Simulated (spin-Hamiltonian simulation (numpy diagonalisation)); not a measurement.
# Energy levels of Gd³⁺ in a magnetic field

Levels of a spin Hamiltonian for Gd³⁺ with the field along z. Spin S = 7/2; g = 1.9933; D = 84.5 MHz.

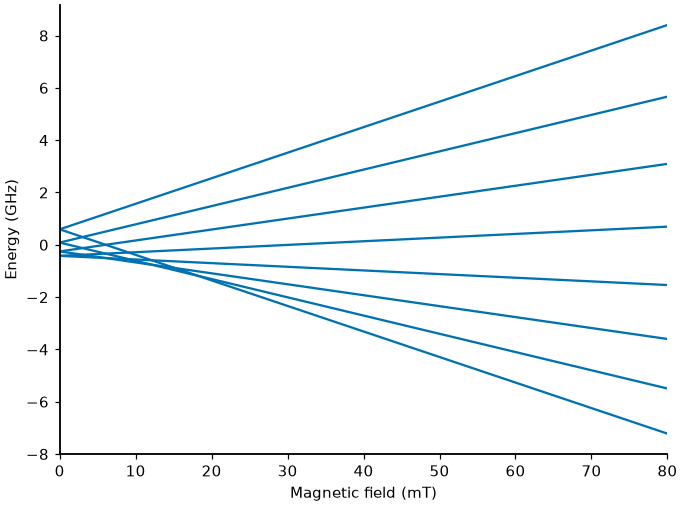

The diagram has 8 levels: 2S + 1 = 8 for the electron spin; the nucleus is left out. At zero field they fall into four groups between 0 and 1010 MHz above the lowest. The splitting is the zero-field splitting of the electron spin. No allowed transition of 9.5 GHz occurs in this range of field. Several levels cross or nearly cross as the Zeeman energy overtakes the zero-field splitting.

Unless a measurement is named, the values are calculated.
